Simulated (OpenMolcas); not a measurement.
**RI-MP2/pc-2 (Cholesky decomposition) run of CHBClN (SMILES N#CBCl)**

What is the energy difference between two shapes of CHBClN at RI-MP2/pc-2 (Cholesky decomposition)? 

The calculation is run with OpenMolcas 26.06.

2 further runs of the same task are left out: 1 that didn't finish, 1 set aside as unsound or not needed.

**1. The system as given**

CHBClN has 5 atoms, charge 0, and is taken as a singlet. SMILES: `N#CBCl`. The coordinates come from a PBE0-D4/def2-TZVP relaxation.

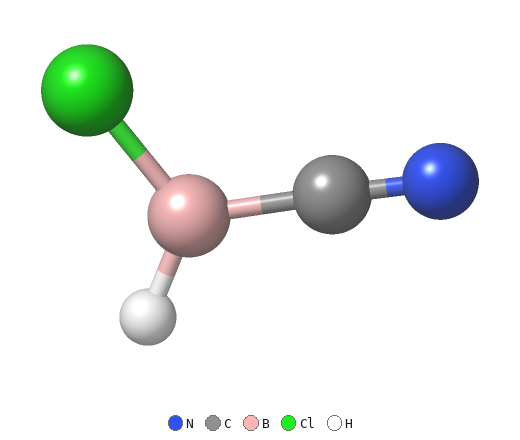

The structure, seen from a chosen angle (nitrogen blue, carbon grey, boron pink, chlorine green, hydrogen white).

**2. A single-point energy at RI-MP2/pc-2 (Cholesky decomposition)**

Input file calc.inp:

```
* CHBClN RI-MP2
&GATEWAY
Coord
5
angstrom
N        1.053200      -1.411100       1.218200
C        0.513400      -0.630900       0.564200
B       -0.176600       0.429700      -0.293300
Cl      -1.594500       0.005200      -1.176200
H        0.254400       1.533500      -0.354200
Basis=pc-2
Group=NoSym
&SEWARD
Medium
&SCF
PrOrbitals=1 2
&MBPT2
Frozen=8
```

Run with:

```console
$ export MOLCAS_MEM=1860
$ pymolcas calc.inp > calc.log
```

The program printed (excerpt; [...] marks lines left out):

```text
--- Start Module: gateway ---
[...]
--- Stop Module: gateway /rc=_RC_ALL_IS_WELL_ ---
[...]
      Basis functions          138
[...]
--- Start Module: scf ---
[...]
       Convergence after  13 Iterations
[...]
::    Total SCF energy                               -577.1690919179
[...]
      Total spin, S                                     0.0000000000
[...]
      Total electronic charge=   36.000000
      Total            charge=   -0.000000
[...]
      Dipole Moment (debye):
      Origin of the operator (angstrom)=   -0.5006   -0.2860   -0.2862
                   X= -8.6353E-01               Y=  2.1830E+00               Z= -1.3618E+00           Total=  2.7139E+00
      Quadrupole Moment (debye*angstrom):
[...]
--- Stop Module: scf /rc=_RC_ALL_IS_WELL_ ---
[...]
--- Start Module: mbpt2 ---
[...]
WARNING!
Default frozen orbitals as non valence orbitals is overwritten by user input.
Default values:   8
[...]
       Reference weight ( Cref**2 )         =        0.82305
::    Total MBPT2 energy                             -577.7670744652
[...]
--- Stop Module: mbpt2 /rc=_RC_ALL_IS_WELL_ ---
[...]
```

It took 17 s on 1 thread of Arm Neoverse V2, shared host; peak memory 0.24 GiB.

**3. The distorted shape**

Input file calc.inp:

```
&GATEWAY
  Coord
  5
  angstrom
  N        1.288462      -1.243482       1.046356
  C        0.436631      -0.647964       0.802404
  B       -0.197248       0.642873      -0.119360
  Cl      -1.590817       0.103323      -1.019974
  H        0.386550       1.714018      -0.345926
  Basis
  pc-2
  Group
  NoSym

&SEWARD
  Medium

&SCF
  PrOrbitals
  1 2

&MBPT2
  Frozen
  8
```

Run with:

```console
$ export MOLCAS_MEM=1860
$ pymolcas calc.inp > calc.log
```

The program printed (excerpt; [...] marks lines left out):

```text
--- Start Module: gateway ---
[...]
--- Stop Module: gateway /rc=_RC_ALL_IS_WELL_ ---
[...]
      Basis functions          138
[...]
--- Start Module: scf ---
[...]
       Convergence after  13 Iterations
[...]
::    Total SCF energy                               -577.1312983261
[...]
      Total spin, S                                     0.0000000000
[...]
      Total electronic charge=   36.000000
      Total            charge=   -0.000000
[...]
      Dipole Moment (debye):
      Origin of the operator (angstrom)=   -0.4676   -0.1750   -0.1788
                   X= -1.5054E+00               Y=  2.6953E+00               Z= -9.3738E-01           Total=  3.2264E+00
      Quadrupole Moment (debye*angstrom):
[...]
--- Stop Module: scf /rc=_RC_ALL_IS_WELL_ ---
[...]
--- Start Module: mbpt2 ---
[...]
WARNING!
Default frozen orbitals as non valence orbitals is overwritten by user input.
Default values:   8
[...]
       Reference weight ( Cref**2 )         =        0.83078
::    Total MBPT2 energy                             -577.7151044337
[...]
--- Stop Module: mbpt2 /rc=_RC_ALL_IS_WELL_ ---
[...]
```

It took 17 s on 1 thread of Arm Neoverse V2, shared host; peak memory 0.24 GiB.

**4. What came out**

Level: RI-MP2/pc-2 (Cholesky decomposition), 8 core orbitals frozen.

| quantity | value |
| --- | --- |
| first shape: total energy | -577.76707 Eh |
| first shape: dipole moment (mean-field density) | 2.71 D |
| first shape: HOMO energy (Hartree–Fock orbitals) | -13.14 eV |
| first shape: LUMO energy (Hartree–Fock orbitals) | 0.45 eV |
| first shape: HOMO–LUMO gap (Hartree–Fock orbitals) | 13.59 eV |
| first shape: correlation energy (8 core orbitals frozen) | -598.0 mEh |
| distorted shape: total energy | -577.71510 Eh |
| distorted shape: dipole moment (mean-field density) | 3.23 D |
| distorted shape: HOMO energy (Hartree–Fock orbitals) | -13.05 eV |
| distorted shape: LUMO energy (Hartree–Fock orbitals) | 0.67 eV |
| distorted shape: HOMO–LUMO gap (Hartree–Fock orbitals) | 13.72 eV |
| distorted shape: correlation energy (8 core orbitals frozen) | -583.8 mEh |
| energy change with the atoms displaced | 1.414 eV |

**Reading.** With the atoms displaced the energy rises by 1.41 eV (33 kcal/mol). The first shape isn't relaxed at this level, so the change isn't measured from a minimum. Mulliken charges (first shape) of the mean-field density run from -0.24 on N1 to +0.53 on B3; they depend strongly on the basis.
